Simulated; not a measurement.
# S on Ru(0001): change of the work function, part 2 of 4

Aim: the work function of Ru(0001) at several coverages of S (fcc site), and the dipole that each adsorbate carries.

Plane-wave DFT, PBE, built-in PAW.

So far, work function, upper face (eV): step 2 (the clean slab) 5.05.

### Step 3. Adsorbate added, k-mesh 4×4×1, coverage 0.111 ML

System of this step: S/Ru(0001). The cell holds 37 atoms: 36 Ru and 1 S. Cell: a = 8.100 Å, b = 8.100 Å, c = 26.444 Å, α = 90.0°, β = 90.0°, γ = 60.0°. Vacuum lies along c.

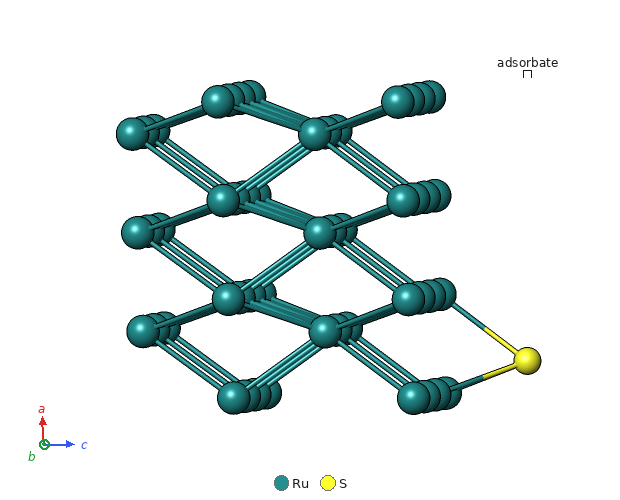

The cell of this step (ruthenium teal, sulfur yellow). Bonds to atoms that aren't drawn are left out. Some periodic images of atoms are drawn too.

The clean slab as it ended is repeated in the plane and the adsorbate is set on one face; the cell's size fixes the coverage, and the k-mesh shrinks with it to keep the sampling density about even. Adsorbate and upper layers relax, since the dipole depends on the height.

input.yaml

```yaml
crystal:
  lattice:
    - [8.1, 0.0, 0.0]
    - [4.05, 7.0148057706, 0.0]
    - [0.0, 0.0, 26.4437756998]
  atoms:
    - { symbol: Ru, position: [0.2222222222, 0.2222222222, 0.3403447413] }
    - { symbol: Ru, position: [0.0, 0.0, 0.4212106519] }
    - { symbol: Ru, position: [0.2222222222, 0.2222222222, 0.502809769] }
    - { symbol: Ru, position: [0.0, 0.0, 0.5816607821] }
    - { symbol: Ru, position: [0.2222222222, 0.5555555556, 0.3403447413] }
    - { symbol: Ru, position: [0.0, 0.3333333333, 0.4212106519] }
    - { symbol: Ru, position: [0.2222222222, 0.5555555556, 0.502809769] }
    - { symbol: Ru, position: [0.0, 0.3333333333, 0.5816607821] }
    - { symbol: Ru, position: [0.2222222222, 0.8888888889, 0.3403447413] }
    - { symbol: Ru, position: [0.0, 0.6666666667, 0.4212106519] }
    - { symbol: Ru, position: [0.2222222222, 0.8888888889, 0.502809769] }
    - { symbol: Ru, position: [0.0, 0.6666666667, 0.5816607821] }
    - { symbol: Ru, position: [0.5555555556, 0.2222222222, 0.3403447413] }
    - { symbol: Ru, position: [0.3333333333, 0.0, 0.4212106519] }
    - { symbol: Ru, position: [0.5555555556, 0.2222222222, 0.502809769] }
    - { symbol: Ru, position: [0.3333333333, 0.0, 0.5816607821] }
    - { symbol: Ru, position: [0.5555555556, 0.5555555556, 0.3403447413] }
    - { symbol: Ru, position: [0.3333333333, 0.3333333333, 0.4212106519] }
    - { symbol: Ru, position: [0.5555555556, 0.5555555556, 0.502809769] }
    - { symbol: Ru, position: [0.3333333333, 0.3333333333, 0.5816607821] }
    - { symbol: Ru, position: [0.5555555556, 0.8888888889, 0.3403447413] }
    - { symbol: Ru, position: [0.3333333333, 0.6666666667, 0.4212106519] }
    - { symbol: Ru, position: [0.5555555556, 0.8888888889, 0.502809769] }
    - { symbol: Ru, position: [0.3333333333, 0.6666666667, 0.5816607821] }
    - { symbol: Ru, position: [0.8888888889, 0.2222222222, 0.3403447413] }
    - { symbol: Ru, position: [0.6666666667, 0.0, 0.4212106519] }
    - { symbol: Ru, position: [0.8888888889, 0.2222222222, 0.502809769] }
    - { symbol: Ru, position: [0.6666666667, 0.0, 0.5816607821] }
    - { symbol: Ru, position: [0.8888888889, 0.5555555556, 0.3403447413] }
    - { symbol: Ru, position: [0.6666666667, 0.3333333333, 0.4212106519] }
    - { symbol: Ru, position: [0.8888888889, 0.5555555556, 0.502809769] }
    - { symbol: Ru, position: [0.6666666667, 0.3333333333, 0.5816607821] }
    - { symbol: Ru, position: [0.8888888889, 0.8888888889, 0.3403447413] }
    - { symbol: Ru, position: [0.6666666667, 0.6666666667, 0.4212106519] }
    - { symbol: Ru, position: [0.8888888889, 0.8888888889, 0.502809769] }
    - { symbol: Ru, position: [0.6666666667, 0.6666666667, 0.5816607821] }
    - { symbol: S, position: [0.1111111111, 0.1111111111, 0.6596552587] }
kpoints:
  mp_grid: { grid: [4, 4, 1] }
hamiltonian:
  xc: pbe
scf:
  occupations: { method: fermi_dirac, width: 0.1 }
  convergence: { dr2_threshold: 1.0e-08 }
efield:
  axis: 3
  dipole_correction: true
  ramp_position: 0.97
  ramp_width: 0.06
relax:
  f_tol: 0.02
  max_steps: 60
  constraints:
    - { sites: [0, 1, 4, 5, 8, 9, 12, 13, 16, 17, 20, 21, 24, 25, 28, 29, 32, 33] }
output:
  write_potential: true
  write_density: true
  volumetric_format: npy
```

Started as:

```
$ dft run input.yaml --threads 4 --pin off --max-ram 16384MiB --backend cpu --events-out ev --progress --plain --runs-dir out
```

Numbers of over 12 decimals in the logs are rounded to 6 here.

Output:

```text
[...]
Crystal: 37 atoms, lattice volume = 1502.533 Å³
Basis set: ecut = 420 eV, 29423 PW (Γ), exchange–correlation on 120×120×360 points (8 copies of the dense FFT grid, shifted against one another)
Bands: 350, of which v1, the nominal top of the filled ones, is band 291 counted from 1 (290 counted from 0)
Symmetry: 6 space group operations
[...]
k-points: 4 of 16 (time reversal used)
[...]
SCF iter   1: F=—  HF=-212518.750853 eV  |F-HF|=—  |Δ(HF+E_count)|=         —  Δρ=9.24e-3  dr2=7.01e0  ethr=1.77e-3  p=-0.032 e·Å  D=-3.82e-3 V/Å  ΔV_dip=0.10 eV  dr2_dipole=4.02e-2  V_vac-E_F(+/−)=4.83/4.73 eV  ⟨swp⟩=8.0  Hψ=6016  notcnv=0  defer=2
[...]
SCF iter  10: F=-212518.561181 eV  HF=-212518.561181 eV  |F-HF|=9.66e-8  |Δ(HF+E_count)|=   3.52e-8  Δρ=6.71e-7  dr2=8.74e-9  ethr=1.72e-12  p=-0.078 e·Å  D=-9.41e-3 V/Å  ΔV_dip=0.25 eV  dr2_dipole=1.88e-9  V_vac-E_F(+/−)=5.32/5.07 eV  ⟨swp⟩=10.5  Hψ=10305  notcnv=0
SCF 1 converged in 10 iterations: F = -212518.561181 eV  dr2 = 8.74e-9
[...]
relax step   1: F+E_penalty+E_count = -212518.56118130 eV  Δ(F+E_penalty+E_count) = +0.000e0 eV  max|allowed force component| = 2.864e0 eV/Å  Δτ_max = 0.0000 Å  (10 SCF iters, accepted)
[...]
SCF iter  10: F=-212519.093553 eV  HF=-212519.093553 eV  |F-HF|=4.22e-9  |Δ(HF+E_count)|=   6.98e-8  Δρ=2.83e-7  dr2=2.38e-9  ethr=1.72e-12  p=-0.032 e·Å  D=-3.89e-3 V/Å  ΔV_dip=0.10 eV  dr2_dipole=2.39e-11  V_vac-E_F(+/−)=5.17/5.07 eV  ⟨swp⟩=9.8  Hψ=9287  notcnv=0
SCF 2 converged in 10 iterations: F = -212519.093553 eV  dr2 = 2.38e-9
[...]
relax step   2: F+E_penalty+E_count = -212519.09355332 eV  Δ(F+E_penalty+E_count) = -5.324e-1 eV  max|allowed force component| = 1.013e0 eV/Å  Δτ_max = 0.1948 Å  (10 SCF iters, accepted)
SCF iter   1: F=—  HF=-212519.156997 eV  |F-HF|=—  |Δ(HF+E_count)|=         —  Δρ=2.02e-3  dr2=1.23e-1  ethr=1.52e-4  p=-0.032 e·Å  D=-3.89e-3 V/Å  ΔV_dip=0.10 eV  dr2_dipole=2.06e-2  V_vac-E_F(+/−)=5.18/5.07 eV  ⟨swp⟩=4.0  Hψ=3448  notcnv=0  defer=5
[...]
SCF iter   9: F=-212519.148437 eV  HF=-212519.148437 eV  |F-HF|=3.99e-8  |Δ(HF+E_count)|=   1.29e-7  Δρ=5.42e-7  dr2=5.65e-9  ethr=1.72e-12  p=-0.019 e·Å  D=-2.32e-3 V/Å  ΔV_dip=0.06 eV  dr2_dipole=2.31e-10  V_vac-E_F(+/−)=5.14/5.08 eV  ⟨swp⟩=10.8  Hψ=10228  notcnv=0
SCF 3 converged in 9 iterations: F = -212519.148437 eV  dr2 = 5.65e-9
relax step   3: F+E_penalty+E_count = -212519.14843702 eV  Δ(F+E_penalty+E_count) = -5.488e-2 eV  max|allowed force component| = 2.309e-1 eV/Å  Δτ_max = 0.1133 Å  (9 SCF iters, accepted)
[...]
relax step   4: F+E_penalty+E_count = -212519.15447124 eV  Δ(F+E_penalty+E_count) = -6.034e-3 eV  max|allowed force component| = 7.931e-2 eV/Å  Δτ_max = 0.0390 Å  (9 SCF iters, accepted)
SCF iter   1: F=—  HF=-212519.155149 eV  |F-HF|=—  |Δ(HF+E_count)|=         —  Δρ=4.95e-4  dr2=1.38e-2  ethr=1.68e-5  p=-0.021 e·Å  D=-2.55e-3 V/Å  ΔV_dip=0.07 eV  dr2_dipole=2.85e-3  V_vac-E_F(+/−)=5.14/5.07 eV  ⟨swp⟩=2.0  Hψ=2459  notcnv=0  defer=5
[...]
SCF iter   8: F=-212519.156018 eV  HF=-212519.156018 eV  |F-HF|=2.10e-8  |Δ(HF+E_count)|=   6.14e-8  Δρ=3.28e-7  dr2=3.42e-9  ethr=1.72e-12  p=-0.022 e·Å  D=-2.62e-3 V/Å  ΔV_dip=0.07 eV  dr2_dipole=2.61e-11  V_vac-E_F(+/−)=5.14/5.08 eV  ⟨swp⟩=9.8  Hψ=9451  notcnv=0
SCF 5 converged in 8 iterations: F = -212519.156018 eV  dr2 = 3.42e-9
relax step   5: F+E_penalty+E_count = -212519.15601789 eV  Δ(F+E_penalty+E_count) = -1.547e-3 eV  max|allowed force component| = 8.630e-3 eV/Å  Δτ_max = 0.0110 Å  (8 SCF iters, accepted)
NSCF: frozen V_eff on 4 k-points
[...]
WARN: The output density's exchange-correlation potential varies sharply where the density is thin. Do not read a vacuum level from v_tot or v_xc, or from such a field of the output density. On a cell that repeats whose density bears no net charge and no dipole along the vacuum's axis use v_es (v_loc + v_h of the components); under efield.dipole_correction with no amplitude use v_es + v_field, which holds any externa [...]
SCF converged after 8 iterations
Free energy (F): -212519.156018 eV
[...]
Internal energy: -212517.753360 eV  (E = F + TS)
E sigma→0 (E₀):  -212518.454689 eV
Entropy (-TS):   -1.402658 eV (-37.910 meV/atom)
Fermi energy:    4.400962 eV
Dipole field:    D = -0.002620 V/Å  (p = -0.021757 e·Å, saw-weighted, corrected)
Work function:   Φ+ = 5.1444 eV   Φ− = 5.0751 eV
[...]
--- Forces (eV/Å), atoms counted from 1 ---
  atom   1  Ru     0.00452596     0.00261306     0.45049707
  atom   2  Ru     0.00096378     0.00055644    -0.35406764
  atom   3  Ru    -0.00064488    -0.00037232    -0.00257161
  atom   4  Ru     0.00198460     0.00114581     0.00649819
  atom   5  Ru    -0.05031727     0.02905069     0.53057535
  atom   6  Ru    -0.00000000    -0.00111288    -0.35406764
  atom   7  Ru    -0.00105750     0.00061055     0.00050865
  atom   8  Ru    -0.00000000    -0.00229162     0.00649819
  atom   9  Ru     0.00000000    -0.00522612     0.45049707
  atom  10  Ru     0.07486781    -0.04322495    -0.57354097
  atom  11  Ru    -0.00000000     0.00074464    -0.00257161
  atom  12  Ru     0.00436635    -0.00252091    -0.00066069
  atom  13  Ru     0.00000000    -0.05810138     0.53057535
  atom  14  Ru    -0.00096378     0.00055644    -0.35406764
  atom  15  Ru     0.00000000    -0.00122110     0.00050865
  atom  16  Ru    -0.00198460     0.00114581     0.00649819
  atom  17  Ru     0.05031727     0.02905069     0.53057535
  atom  18  Ru    -0.01562459    -0.00902086    -0.47540821
  atom  19  Ru     0.00105750     0.00061055     0.00050865
  atom  20  Ru    -0.00179333    -0.00103538     0.00041566
  atom  21  Ru    -0.03295967     0.01902927     0.42413230
  atom  22  Ru    -0.00000000     0.01804172    -0.47540821
  atom  23  Ru    -0.00004403     0.00002542    -0.00349909
  atom  24  Ru    -0.00000000     0.00207076     0.00041566
  atom  25  Ru    -0.00452596     0.00261306     0.45049707
  atom  26  Ru    -0.00000000     0.08644990    -0.57354097
  atom  27  Ru     0.00064488    -0.00037232    -0.00257161
  atom  28  Ru     0.00000000     0.00504182    -0.00066069
  atom  29  Ru     0.00000000    -0.03805855     0.42413230
  atom  30  Ru     0.01562459    -0.00902086    -0.47540821
  atom  31  Ru     0.00000000    -0.00005084    -0.00349909
  atom  32  Ru     0.00179333    -0.00103538     0.00041566
  atom  33  Ru     0.03295967     0.01902927     0.42413230
  atom  34  Ru    -0.07486781    -0.04322495    -0.57354097
  atom  35  Ru     0.00004403     0.00002542    -0.00349909
  atom  36  Ru    -0.00436635    -0.00252091    -0.00066069
  atom  37  S     -0.00000000    -0.00000000    -0.00862997
  max |Σ_I F_I| component: 7.09e-6 eV/Å
--- Band table (eV) ---
  k-point 0: bands = [... 287 lower, 4.5859, 4.6752, 4.6752, 4.7104, 4.7207, 4.7207, 4.7426, 4.7650, ... 55 higher]
  k-point 1: bands = [... 287 lower, 4.3362, 4.3392, 4.3565, 4.4243, 4.4902, 4.4952, 4.5242, 4.5644, ... 55 higher]
  k-point 2: bands = [... 287 lower, 4.1123, 4.1425, 4.2706, 4.3071, 4.4015, 4.4436, 4.5238, 4.5679, ... 55 higher]
  k-point 3: bands = [... 287 lower, 4.1328, 4.1872, 4.2327, 4.2468, 4.3116, 4.4209, 4.4294, 4.4775, ... 55 higher]
--- Relaxed structure (5 steps of the walk, 5 accepted, 0 SCFs on fresh bases) ---
  F+E_penalty+E_count = -212519.15601789 eV   max|allowed force component| = 8.630e-3 eV/Å
  atoms:
    - { symbol: Ru, position: [0.222222, 0.222222, 0.340345] }
    - { symbol: Ru, position: [1.1111101403313758e-11, 1.1111101403313757e-11, 0.4212106519] }
    - { symbol: Ru, position: [0.221980, 0.221980, 0.502806] }
    - { symbol: Ru, position: [-0.000121117, -0.000121117, 0.583777] }
    - { symbol: Ru, position: [0.222222, 0.555556, 0.340345] }
    - { symbol: Ru, position: [1.1111139786024182e-11, 0.333333, 0.4212106519] }
    - { symbol: Ru, position: [0.221102, 0.556116, 0.502869] }
    - { symbol: Ru, position: [-0.000121117, 0.333576, 0.583777] }
    - { symbol: Ru, position: [0.222222, 0.888889, 0.340345] }
    - { symbol: Ru, position: [-2.2222168549745902e-11, 0.666667, 0.4212106519] }
    - { symbol: Ru, position: [0.221980, 0.889373, 0.502806] }
    - { symbol: Ru, position: [0.000466378, 0.666433, 0.581027] }
    - { symbol: Ru, position: [0.555556, 0.222222, 0.340345] }
    - { symbol: Ru, position: [0.333333, 1.1111101403313757e-11, 0.4212106519] }
    - { symbol: Ru, position: [0.556116, 0.221102, 0.502869] }
    - { symbol: Ru, position: [0.333576, -0.000121117, 0.583777] }
    - { symbol: Ru, position: [0.555556, 0.555556, 0.340345] }
    - { symbol: Ru, position: [0.333333, 0.333333, 0.4212106519] }
    - { symbol: Ru, position: [0.556116, 0.556116, 0.502869] }
    - { symbol: Ru, position: [0.335843, 0.335843, 0.581508] }
    - { symbol: Ru, position: [0.555556, 0.888889, 0.340345] }
    - { symbol: Ru, position: [0.333333, 0.666667, 0.4212106519] }
    - { symbol: Ru, position: [0.556278, 0.888527, 0.501947] }
    - { symbol: Ru, position: [0.335843, 0.661646, 0.581508] }
    - { symbol: Ru, position: [0.888889, 0.222222, 0.340345] }
    - { symbol: Ru, position: [0.666667, -2.2222234688031943e-11, 0.4212106519] }
    - { symbol: Ru, position: [0.889373, 0.221980, 0.502806] }
    - { symbol: Ru, position: [0.666433, 0.000466378, 0.581027] }
    - { symbol: Ru, position: [0.888889, 0.555556, 0.340345] }
    - { symbol: Ru, position: [0.666667, 0.333333, 0.4212106519] }
    - { symbol: Ru, position: [0.888527, 0.556278, 0.501947] }
    - { symbol: Ru, position: [0.661646, 0.335843, 0.581508] }
    - { symbol: Ru, position: [0.888889, 0.888889, 0.340345] }
    - { symbol: Ru, position: [0.666667, 0.666667, 0.4212106519] }
    - { symbol: Ru, position: [0.888527, 0.888527, 0.501947] }
    - { symbol: Ru, position: [0.666433, 0.666433, 0.581027] }
    - { symbol: S, position: [0.111111, 0.111111, 0.649217] }
```

It took 11 min on 4 threads of Arm Neoverse V1, shared host; peak memory 8.8 GiB; 31 min of CPU time.

The steps of the relaxation:

```csv
step,energy less that of the first step (eV),largest force component (eV/Å)
1,0.0000,2.8636
2,-0.5324,1.0128
3,-0.5873,0.2309
4,-0.5933,0.0793
5,-0.5948,0.0086
```

The run keeps the 6 symmetry operations that it works with, so distortions that break them were not tested.

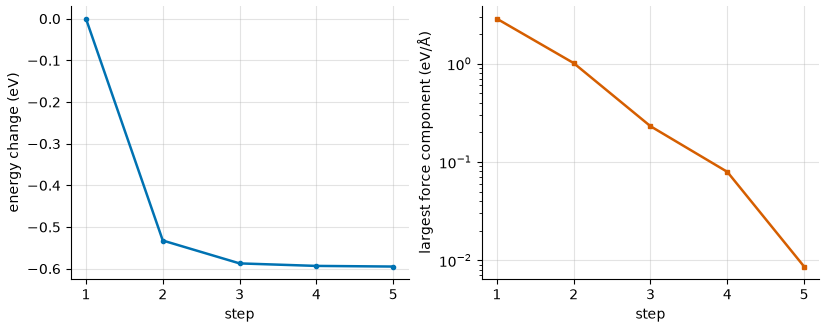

Energy and largest force along the relaxation.

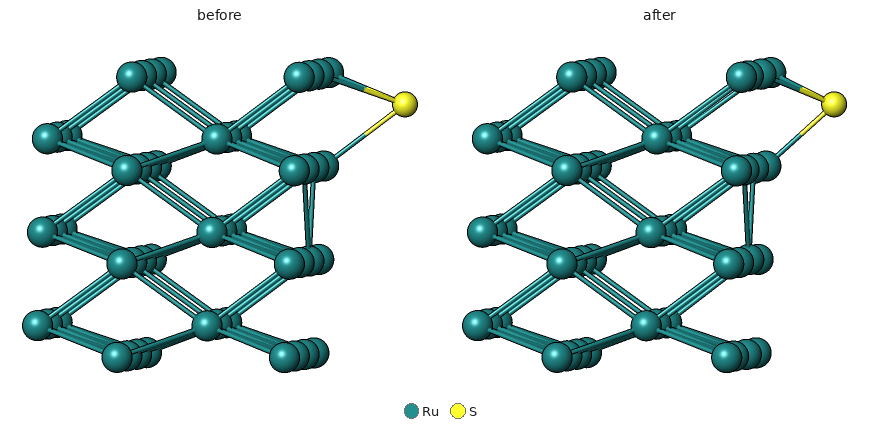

The structure before and after the relaxation, drawn at the same scale. Bonds to atoms that aren't drawn are left out.

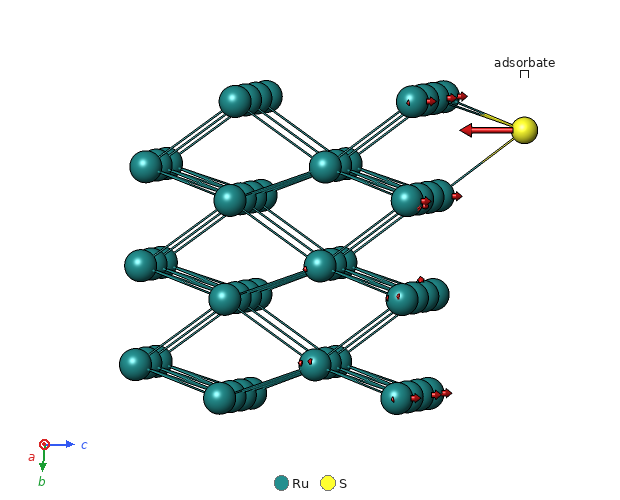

Displacements in the relaxation, exaggerated; the longest in the cell stands for 0.28 Å. Bonds to atoms that aren't drawn are left out. Some periodic images of atoms are drawn too.

The atoms that moved most (Å):

```csv
atom,dx,dy,dz,length
S37,0.000,0.000,-0.276,0.276
Ru4,-0.001,-0.001,0.056,0.056
Ru16,0.001,-0.001,0.056,0.056
Ru8,0.000,0.002,0.056,0.056
Ru24,0.000,-0.035,-0.004,0.035
Ru32,-0.030,0.018,-0.004,0.035
Ru20,0.030,0.018,-0.004,0.035
Ru23,0.004,-0.003,-0.023,0.023
```

The relaxed structure:

```
Ru S
1.0
     8.10000    0.00000    0.00000
     4.05000    7.01481    0.00000
     0.00000    0.00000   26.44378
Ru S
36 1
Cartesian
  2.7000 1.5588 9.0000
  0.0000 0.0000 11.1384
  2.6971 1.5571 13.2961
  -0.0015 -0.0008 15.4373
  4.0500 3.8971 9.0000
  1.3500 2.3383 11.1384
  4.0432 3.9010 13.2978
  1.3500 2.3400 15.4373
  5.4000 6.2354 9.0000
  2.7000 4.6765 11.1384
  5.4000 6.2388 13.2961
  2.7028 4.6749 15.3646
  5.4000 1.5588 9.0000
  2.7000 0.0000 11.1384
  5.4000 1.5510 13.2978
  2.7015 -0.0008 15.4373
  6.7500 3.8971 9.0000
  4.0500 2.3383 11.1384
  6.7568 3.9010 13.2978
  4.0805 2.3559 15.3773
  8.1000 6.2354 9.0000
  5.4000 4.6765 11.1384
  8.1044 6.2328 13.2734
  5.4000 4.6413 15.3773
  8.1000 1.5588 9.0000
  5.4000 0.0000 11.1384
  8.1029 1.5571 13.2961
  5.4000 0.0033 15.3646
  9.4500 3.8971 9.0000
  6.7500 2.3383 11.1384
  9.4500 3.9022 13.2734
  6.7195 2.3559 15.3773
  10.8000 6.2354 9.0000
  8.1000 4.6765 11.1384
  10.7956 6.2328 13.2734
  8.0972 4.6749 15.3646
  1.3500 0.7794 17.1678
```

Numbers from this step:

```
energy at zero smearing        : -212518.4547 eV
work function, upper face      : 5.144 eV
dipole along the normal        : -0.02176 e·Å
step between the vacuum levels : 0.06931 eV
```

Running mean over 2.138 Å of the planar mean; the ramp of the sawtooth is left out. Electron's electrostatic potential energy less the Fermi level against z:

```csv
z (Å),electron's electrostatic potential energy less the Fermi level (eV)
4,5.07
5,5.07
6,4.99
7,3.94
8,-6.26
9,-14.2
10,-14.7
11,-14.8
12,-14.7
13,-14.9
14,-15.2
15,-14.8
16,-12.0
17,0.669
18,4.06
19,5.02
20,5.14
21,5.14
22,5.14
23,5.14
```

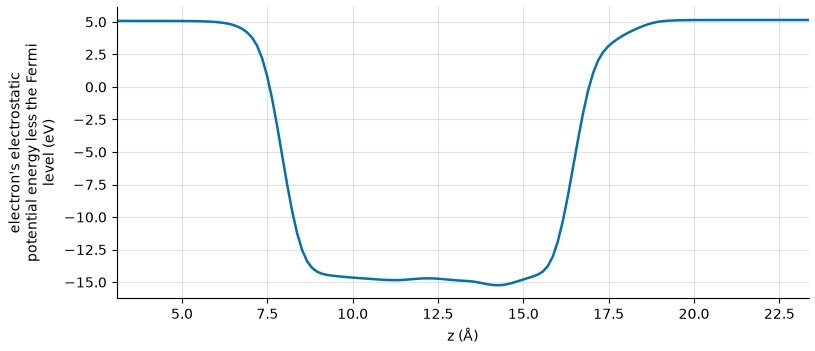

Electron's electrostatic potential energy less the Fermi level, plotted against z.

The relaxation took 5 steps and lowered the energy by 0.59 eV; the largest force on the free atoms ends at 0.0086 eV/Å.

The covered face has 5.14 eV, +0.10 eV against the clean one; the bare back face has moved by -0.00 eV, a measure of how thin the slab is.

(Part 2 of 4 ends here.)

[Logs are printed without paths, hosts, clocks, repeated set-up lines and the standing remarks that a program may print on its own settings, such as how far it seeks lower states.]

[Hosts, paths, dates, database ids (printed as entryN), source tags and the programs' standing remarks are cut or masked in the printed files.]

[Maps of the electrostatic potential energy from the program leave out the sawtooth potential of an applied field or a dipole correction, so their vacuum need not be flat; planar profiles and work functions include it.]
